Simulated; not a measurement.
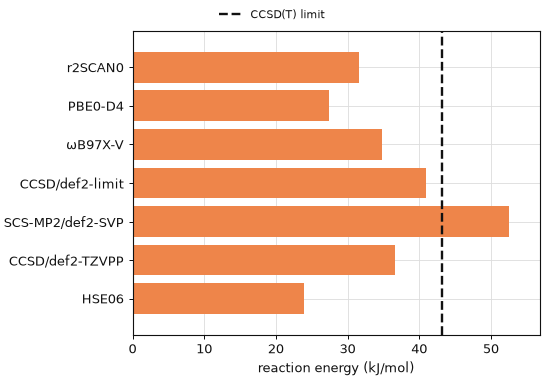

Electronic reaction energy of C₂H₉NOSiZn (C[N](C)[Zn][O][SiH3]) + H₂ ([H][H]) → C₂H₇NZn (C[N](C)[ZnH]) + SiH₄O (O[SiH3]) (SMILES in brackets) at several levels (functionals in def2-TZVPP unless a basis is named), isolated molecules at PBE0-D4 triple-zeta geometries, minima by their frequencies, no zero-point or thermal terms. The line is frozen-core CCSD(T) at the basis limit (MP2 extrapolated from triple and quadruple zeta, plus CCSD(T) less MP2 in a smaller set). Choice of cores on heavy atoms: Zn/Cu 3s3p. No dispersion term is added to r2SCAN0 and HSE06. The distance of SCS-MP2/def2-SVP and CCSD/def2-TZVPP to the limit includes basis error. The limit lies 4.3 kJ/mol from CCSD(T)/def2-TZVPP, so the line itself is uncertain by a part of that.

Question: What range do the values span, the line included?

Answer: From 23.9 kJ/mol (HSE06) to 52.6 kJ/mol (SCS-MP2/def2-SVP).

Question: Which level comes closest to the line (CCSD(T) limit), and which misses most?

Answer: Closest CCSD/def2-limit (40.9 kJ/mol), against 43.2 kJ/mol; farthest HSE06 (23.9 kJ/mol).

Known limits of this run: no scalar relativity up to krypton; one conformer of each flexible molecule.
